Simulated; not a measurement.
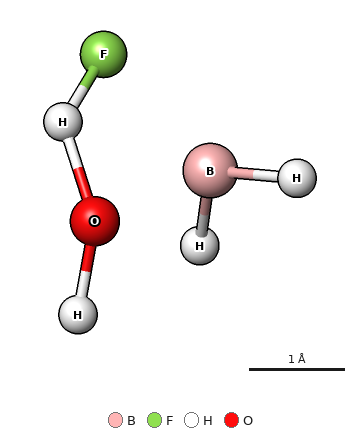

**Figure 1.** The input geometry (ball-and-stick view, seen at a tilt). Bond lengths as drawn: B–H 1.19 Å, F–H 1.04 Å and H–O 1.01 to 1.13 Å.

BH4OF: geometry relaxation

System: BH4OF.
Method: RKS CAM-B3LYP-D4/6-31G*.

The input holds or restrains some coordinates. It belongs to a series of runs on one base structure; here: pulled along the bonds that form and break, towards end B.

**What the program printed**
```
The last accepted step is kept in [file] (removed where the run ends without a failure and the disk answers)
Engine: dft, aarch64-unknown-linux-gnu
Functional definition: CAM-B3LYP
  parameter alpha = 0.19
  parameter beta = 0.46
  parameter omega = 0.33/bohr
  parameter ac = 0.81
  exchange = (1 - alpha - beta)*b88_x + beta*b88_x_sr(omega) + alpha*exact_x + beta*exact_x_lr(omega)
  correlation = (1 - ac)*vwn5_c + ac*lyp_c
575 factors; integrals over basis functions are off by at most 4.0e-4 eV
203 factors; integrals over basis functions are off by at most 5.4e-7 eV
mean field evaluation 1: about -5498.6098 eV, gradient 4.4e1 eV
mean field evaluation 2: about -5496.9616 eV, gradient 5.5e1 eV
mean field evaluation 4: about -5501.8643 eV, gradient 1.9e0 eV
mean field evaluation 8: about -5501.8673 eV, gradient 1.1e-2 eV
mean field -5501.86734791 eV, -202.1898957362 hartree, gradient 1.7e-5 eV, S^2 0.000000; 0 other end points of the search recorded, 0 dependent functions left out
the calculation of the forces begins
reference -5501.86742929 eV, -202.1898987266 hartree; 13, 13 occupied and 40, 40 virtual orbitals, 575 factors
relax step   1: F+E_penalty+E_count = -5501.91778358 eV  Δ(F+E_penalty+E_count) = +0.000e0 eV  max|allowed force component| = 5.635e0 eV/Å  E_restraint = 29.83103773 eV  max|allowed force component, restraints' pulls added| = 3.507e1 eV/Å  Δτ_max = 0.0000 Å  (23 SCF iters, accepted)
  distance B 0 - O 4 = 1.7100 Å
  distance H 6 - F 1 = 1.0412 Å
  distance B 0 - F 1 = 1.6700 Å
  distance H 6 - O 4 = 1.1322 Å
these checks for a lower state are left out or cut short: starts, cluster_reference, orbital_swaps, neighbouring_geometries, increment
575 factors; integrals over basis functions are off by at most 5.7e-4 eV
203 factors; integrals over basis functions are off by at most 9.0e-7 eV
mean field evaluation 16: about -5502.7744 eV, gradient 1.2e0 eV
mean field -5502.77730693 eV, -202.2233361131 hartree, gradient 6.1e-5 eV, S^2 0.000000; 0 other end points of the search recorded, 0 dependent functions left out
[... from here on the field's lines of each further geometry are left out, up to the last ...]
relax step   2: F+E_penalty+E_count = -5502.82709883 eV  Δ(F+E_penalty+E_count) = -9.093e-1 eV  max|allowed force component| = 4.503e0 eV/Å  E_restraint = 12.56195733 eV  max|allowed force component, restraints' pulls added| = 2.075e1 eV/Å  Δτ_max = 0.1950 Å  (30 SCF iters, accepted)
relax step   3: F+E_penalty+E_count = -5503.39076463 eV  Δ(F+E_penalty+E_count) = -5.637e-1 eV  max|allowed force component| = 3.280e0 eV/Å  E_restraint = 3.25676349 eV  max|allowed force component, restraints' pulls added| = 1.075e1 eV/Å  Δτ_max = 0.1948 Å  (30 SCF iters, accepted)
relax step   4: F+E_penalty+E_count = -5503.61349822 eV  Δ(F+E_penalty+E_count) = -2.227e-1 eV  max|allowed force component| = 2.472e0 eV/Å  E_restraint = 0.05621330 eV  max|allowed force component, restraints' pulls added| = 4.335e0 eV/Å  Δτ_max = 0.1973 Å  (29 SCF iters, accepted)
relax step   5: F+E_penalty+E_count = -5503.78442216 eV  Δ(F+E_penalty+E_count) = -1.709e-1 eV  max|allowed force component| = 1.177e0 eV/Å  E_restraint = 0.02631176 eV  max|allowed force component, restraints' pulls added| = 1.720e0 eV/Å  Δτ_max = 0.1998 Å  (28 SCF iters, accepted)
relax step   6: F+E_penalty+E_count = -5503.69227434 eV  Δ(F+E_penalty+E_count) = +9.215e-2 eV  max|allowed force component| = 2.432e0 eV/Å  E_restraint = 0.11896990 eV  max|allowed force component, restraints' pulls added| = 4.553e0 eV/Å  Δτ_max = 0.1976 Å  (30 SCF iters, rejected (line search))
relax step   7: F+E_penalty+E_count = -5503.81230606 eV  Δ(F+E_penalty+E_count) = -2.788e-2 eV  max|allowed force component| = 7.276e-1 eV/Å  E_restraint = 0.01883415 eV  max|allowed force component, restraints' pulls added| = 1.000e0 eV/Å  Δτ_max = 0.0988 Å  (24 SCF iters, accepted)
relax step   8: F+E_penalty+E_count = -5503.80381619 eV  Δ(F+E_penalty+E_count) = +8.490e-3 eV  max|allowed force component| = 8.780e-1 eV/Å  E_restraint = 0.01113957 eV  max|allowed force component, restraints' pulls added| = 3.880e-1 eV/Å  Δτ_max = 0.1000 Å  (27 SCF iters, rejected (line search))
relax step   9: F+E_penalty+E_count = -5503.82943112 eV  Δ(F+E_penalty+E_count) = -1.713e-2 eV  max|allowed force component| = 6.818e-1 eV/Å  E_restraint = 0.01474528 eV  max|allowed force component, restraints' pulls added| = 3.671e-1 eV/Å  Δτ_max = 0.0500 Å  (25 SCF iters, accepted)
the calculation of the forces begins
reference -5503.78284596 eV, -202.2602889910 hartree; 13, 13 occupied and 40, 40 virtual orbitals, 575 factors
relax step  10: F+E_penalty+E_count = -5503.83121457 eV  Δ(F+E_penalty+E_count) = -1.783e-3 eV  max|allowed force component| = 7.753e-1 eV/Å  E_restraint = 0.01252140 eV  max|allowed force component, restraints' pulls added| = 6.640e-2 eV/Å  Δτ_max = 0.0500 Å  (25 SCF iters, accepted)
```

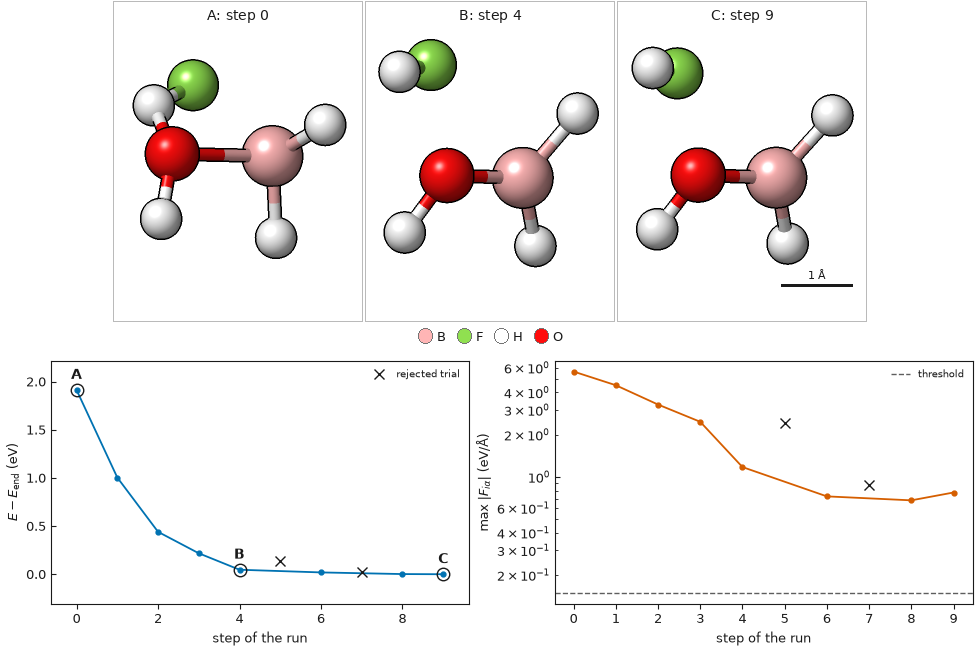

**Figure 2.** Frames of the restrained relaxation (ball-and-stick view, seen at a tilt) above the curves, on which the letters mark them (the first geometry is step 0 here and step 1 in the log).

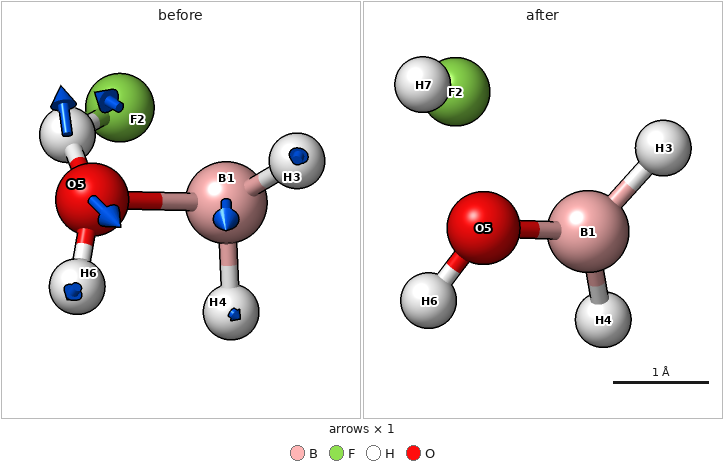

**Figure 3.** Before (left) and after (right) the restrained relaxation, at one scale (ball-and-stick view, seen at a tilt). The blue arrows give the displacements, at true length. After 9 geometry steps the energy has fallen by 1.913 eV. Largest force component: 5.6 eV/Å at the start, 0.78 eV/Å at the end. The line search rejected the trial steps at points 5, 7 (counted from 0) and went back. The atom that moves furthest after the best rigid fit is H7 (0.59 Å). Largest moves by element: H 0.59 Å, B 0.57 Å, O 0.56 Å, F 0.43 Å. Distances before and after: O5–H7 1.132 → 2.205 Å, B1–O5 1.710 → 1.384 Å, F2–H7 1.041 → 0.932 Å, O5–H6 1.010 → 0.968 Å. Bonds break: O5–H7 (1.13 → 2.21 Å). Among the angles that change: H3–B1–O5 97.0° → 116.0°, H4–B1–O5 101.2° → 120.1°, H3–B1–H4 120.0° → 123.7°. (Atoms are counted from 1 in the order of the input.)

```
  distance B 0 - O 4 = 1.3843 Å
  distance H 6 - F 1 = 0.9323 Å
  distance B 0 - F 1 = 2.5195 Å
  distance H 6 - O 4 = 2.2054 Å
575 factors; integrals over basis functions are off by at most 7.5e-4 eV
203 factors; integrals over basis functions are off by at most 1.4e-6 eV
mean field -5503.78276248 eV, -202.2602859232 hartree, gradient 7.8e-5 eV, S^2 0.000000; 1 other end points of the search recorded, 0 dependent functions left out
the calculation of the forces begins
reference -5503.78284596 eV, -202.2602889910 hartree; 13, 13 occupied and 40, 40 virtual orbitals, 575 factors
Total energy: -5503.83129805 eV, -202.2620695725 hartree
Atom 0 at     0.031946    -0.415440    -0.394233 Å, force     0.059363    -0.739312     0.200224 eV/Å
Atom 1 at    -0.135164     0.051056     2.076016 Å, force    -0.141954     0.265296     0.029201 eV/Å
Atom 2 at     1.046049     0.205851    -0.450391 Å, force     0.001265    -0.009215    -0.003328 eV/Å
Atom 3 at    -1.028120     0.013776    -0.742449 Å, force    -0.001214    -0.000881     0.013531 eV/Å
Atom 4 at     0.151159    -1.737881    -0.002878 Å, force    -0.093144     0.775301    -0.071788 eV/Å
Atom 5 at    -0.703414    -2.192623    -0.020133 Å, force     0.039903     0.031150    -0.023445 eV/Å
Atom 6 at     0.279343    -0.778339     1.978669 Å, force     0.135783    -0.322338    -0.144394 eV/Å
Dipole moment:    -0.167848    -0.417320    -0.010180 e Å
```

**Trajectory as extended XYZ (Å, eV, eV/Å), 10 frames, from step=1 to step=10**
```
7
Properties=species:S:1:pos:R:3:forces:R:3 step=1 energy=-5501.91778
B     0.0000    0.0000    0.0000    0.3367  -4.7243   1.0641
F     0.0000    0.0000    1.6700    0.0850   5.6347   0.4284
H     1.0305    0.0000   -0.5950    0.2761   1.4606   0.5573
H    -1.0305    0.0000   -0.5950   -0.3518   1.1712   0.5683
O     0.0715   -1.6212    0.5392   -0.3274  -2.1646  -4.7221
H    -0.4750   -2.2058   -0.0770    0.7834   0.8743   1.9243
H     0.0453   -1.0266    1.5024   -0.8020  -2.2519   0.1797
7
Properties=species:S:1:pos:R:3:forces:R:3 step=2 energy=-5502.82710
B     0.0050   -0.1472   -0.1197    0.0901  -4.5026   0.3684
F     0.0047    0.0581    1.8561    0.1021  -0.1271  -0.8566
H     1.0582    0.0330   -0.6090    0.3388   1.3164   0.4718
H    -1.0561    0.0243   -0.6060   -0.2884   0.9523   0.3489
O     0.0870   -1.6463    0.3609    0.6690   2.1075  -0.2796
H    -0.4959   -2.2390   -0.1092   -0.6897  -0.1680   0.0169
H     0.0389   -0.9366    1.6715   -0.2218   0.4217  -0.0697
7
Properties=species:S:1:pos:R:3:forces:R:3 step=3 energy=-5503.39077
B     0.0069   -0.2749   -0.2508    0.1614  -3.2804   0.0643
F     0.0055    0.0763    1.9836   -0.0414   0.6999  -0.0387
H     1.0699    0.0548   -0.6062    0.3433   1.1844   0.2846
H    -1.0670    0.0386   -0.6055   -0.3325   0.6686   0.0047
O     0.1174   -1.6446    0.2058    1.0351   1.7873   0.0167
H    -0.5229   -2.2519   -0.1292   -1.2273  -0.4626  -0.1162
H     0.0320   -0.8519    1.8469    0.0613  -0.5972  -0.2155
7
Properties=species:S:1:pos:R:3:forces:R:3 step=4 energy=-5503.61350
B     0.0272   -0.3996   -0.4023    0.3404   0.4641   0.1522
F    -0.0013    0.1119    2.0686   -0.1069   0.8994   0.1154
H     1.0889    0.1458   -0.5802   -0.4996   0.2402   0.0227
H    -1.0726    0.0562   -0.6031    0.3066  -0.1166  -0.1866
O     0.2023   -1.6718    0.0306   -2.2564  -2.4722  -0.4587
H    -0.6250   -2.2868   -0.0972    2.0655   1.8484   0.5591
H     0.0223   -0.8093    2.0281    0.1505  -0.8634  -0.2041
7
Properties=species:S:1:pos:R:3:forces:R:3 step=5 energy=-5503.78442
B     0.0073   -0.4074   -0.3671    0.2342  -0.3934  -0.2220
F    -0.0191    0.1253    2.0942   -0.0890  -0.0538  -0.0256
H     1.0424    0.2016   -0.3941   -0.3207  -0.0057   0.0109
H    -1.0490    0.0024   -0.7665    0.1219   0.0434   0.1455
O     0.1434   -1.7263   -0.0097   -1.1767  -0.5418   0.0964
H    -0.6912   -2.2726   -0.0869    1.1666   1.0090   0.0823
H     0.2079   -0.7766    1.9748    0.0637  -0.0577  -0.0875
7
Properties=species:S:1:pos:R:3:forces:R:3 step=6 energy=-5503.69227 accepted=F
B     0.0185   -0.4161   -0.3929   -0.1745  -0.9518   0.3920
F    -0.1595    0.0773    2.0726    1.6554  -2.4322  -0.3417
H     1.0383    0.2147   -0.3303   -0.2051  -0.1661  -0.1550
H    -1.0301    0.0085   -0.8037    0.2269   0.0140   0.0366
O     0.1063   -1.7500   -0.0082   -0.0132   0.8359  -0.0799
H    -0.7343   -2.2394   -0.0480    0.2277   0.3535  -0.0902
H     0.4025   -0.7486    1.9551   -1.7173   2.3467   0.2381
7
Properties=species:S:1:pos:R:3:forces:R:3 step=7 energy=-5503.81231
B     0.0309   -0.3965   -0.3950    0.0503  -0.6544   0.0342
F    -0.0816    0.0726    2.0747   -0.0974   0.1502   0.0220
H     1.0606    0.2036   -0.4911   -0.1671   0.0190   0.0348
H    -1.0417    0.0225   -0.7315    0.1057   0.0336   0.0732
O     0.1640   -1.7140   -0.0081   -0.7276  -0.0073   0.0904
H    -0.6812   -2.2232   -0.0057    0.7257   0.6360  -0.0911
H     0.1908   -0.8186    2.0014    0.1105  -0.1770  -0.1636
7
Properties=species:S:1:pos:R:3:forces:R:3 step=8 energy=-5503.80382 accepted=F
B     0.0516   -0.4424   -0.3988   -0.1617  -0.4630   0.5952
F    -0.1566    0.0710    2.0598   -0.0819   0.2177   0.0333
H     1.0449    0.2046   -0.4838    0.1619  -0.1380  -0.0072
H    -1.0199    0.0269   -0.6542    0.0144  -0.1611  -0.2063
O     0.1568   -1.7602    0.0186   -0.0517   0.8780  -0.4949
H    -0.7016   -2.1968   -0.0783    0.0289  -0.0492   0.1949
H     0.2667   -0.7568    1.9812    0.0902  -0.2843  -0.1150
7
Properties=species:S:1:pos:R:3:forces:R:3 step=9 energy=-5503.82943
B     0.0314   -0.4095   -0.3946    0.0829  -0.6818   0.1600
F    -0.1095    0.0658    2.0743   -0.1162   0.2177   0.0238
H     1.0508    0.2035   -0.4726   -0.0520   0.0055   0.0143
H    -1.0339    0.0193   -0.7308    0.0250  -0.0052   0.0233
O     0.1584   -1.7293   -0.0029   -0.3192   0.5065  -0.0450
H    -0.6908   -2.2057   -0.0209    0.2601   0.2210  -0.0228
H     0.2353   -0.7977    1.9921    0.1193  -0.2638  -0.1536
7
Properties=species:S:1:pos:R:3:forces:R:3 step=10 energy=-5503.83122
B     0.0319   -0.4154   -0.3942    0.0594  -0.7393   0.2002
F    -0.1352    0.0511    2.0760   -0.1420   0.2653   0.0292
H     1.0460    0.2059   -0.4504    0.0013  -0.0092  -0.0033
H    -1.0281    0.0138   -0.7424   -0.0012  -0.0009   0.0135
O     0.1512   -1.7379   -0.0029   -0.0931   0.7753  -0.0718
H    -0.7034   -2.1926   -0.0201    0.0399   0.0312  -0.0234
H     0.2793   -0.7783    1.9787    0.1358  -0.3223  -0.1444
```

The run was set up as follows.

**Input**
```yaml
crystal:
  periodic: [false, false, false]
  atoms:
    - { symbol: B, position_ang: [0.0, 0.0, 0.0] }
    - { symbol: F, position_ang: [0.0, 0.0, 1.67] }
    - { symbol: H, position_ang: [1.0305, 0.0, -0.595] }
    - { symbol: H, position_ang: [-1.0305, 0.0, -0.595] }
    - { symbol: O, position_ang: [0.0715, -1.6212, 0.5392] }
    - { symbol: H, position_ang: [-0.475, -2.2058, -0.077] }
    - { symbol: H, position_ang: [0.0453, -1.0266, 1.5024] }
basis:
  gaussian: { orbitals: "6-31G*" }
hamiltonian:
  xc: cam_b3lyp
  dispersion: d4
relax:
  f_tol: 0.15
  max_steps: 25
  restrain:
    - { distance: [0, 4], at: 1.41, k: 30.0 }
    - { distance: [6, 1], at: 0.92, k: 30.0 }
    - { distance: [0, 1], at: 2.52, k: 30.0 }
    - { distance: [6, 4], at: 2.21, k: 30.0 }
```

Run as:
```bash
dft run input.yaml --threads 1 --pin off --max-ram 2048MiB --backend cpu --events-out ev --progress --plain --runs-dir out
```

**Key numbers**

| quantity | value |
| --- | --- |
| outcome | converged under the restraints of the input |
| total energy | −5503.8313 eV |
| mean-field energy | −5503.7828 eV |
| largest force (length of the vector) at the end, held atoms and coordinates included | 0.784 eV/Å |
| hardware | 1 thread of Arm Neoverse V2, 24 GiB of memory available, shared host |
| wall time | 15 s |
| peak memory | 0.12 GiB |
